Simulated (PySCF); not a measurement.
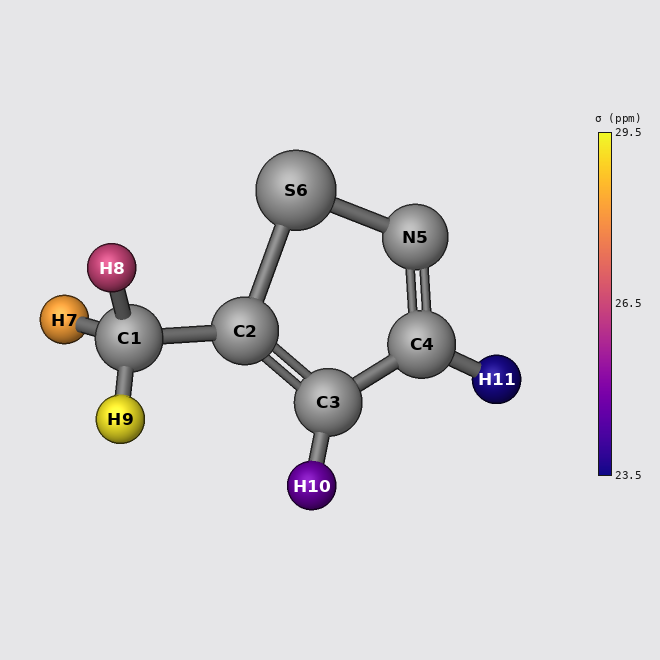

Atoms are coloured by their isotropic NMR shieldings (H only, the others grey). Geometry: a distorted geometry made from a computed GFN2-xTB structure, not a minimum. Properties computed with GIAO PBE0/pcSseg-1 NMR shielding, non-relativistic, gas phase (PySCF 2.14.0).

> Which H atom is the most shielded (lowest chemical shift)?

H9 (29.26 ppm).

> Which H atom is the least shielded (highest chemical shift)?

H11 (23.58 ppm).

> How wide is the range of H shifts?

5.68 ppm.

Give the isotropic NMR shieldings of the H atoms atom by atom.

```json
{"atom": "H7", "σ (ppm)": "28.23"}
{"atom": "H8", "σ (ppm)": "26.47"}
{"atom": "H9", "σ (ppm)": "29.26"}
{"atom": "H10", "σ (ppm)": "24.75"}
{"atom": "H11", "σ (ppm)": "23.58"}
```

The PBE0/pcSseg-1 NMR shielding run behind this (11 atoms in its input) took 18 s of wall time on one thread (processor not recorded).
